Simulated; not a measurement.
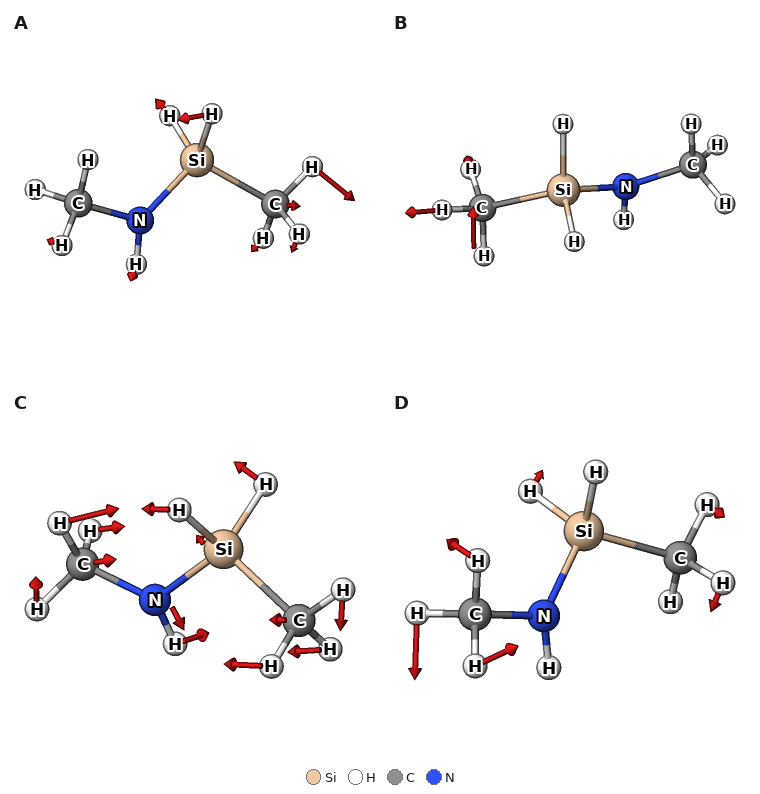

4 normal modes of one molecule or complex, as arrows. Harmonic vibrations computed with RKS PBE0-D4/def2-TZVP at a stationary point of the same level.

### Match the panels to the wavenumbers 130 cm⁻¹, 299 cm⁻¹, 667 cm⁻¹, 3131 cm⁻¹.

A: 667 cm⁻¹
B: 3131 cm⁻¹, out-of-phase stretching of 2 C–H bonds
C: 299 cm⁻¹
D: 130 cm⁻¹, a torsion or out-of-plane motion in which bond lengths and bond angles hardly change

Timing: the PBE0-D4/def2-TZVP vibrational analysis behind this (13 atoms in its input) needed 4.6 min of wall time on 8 threads of Intel Xeon at 2.5 GHz. The host was shared, so the time is rough. The program was a development build.
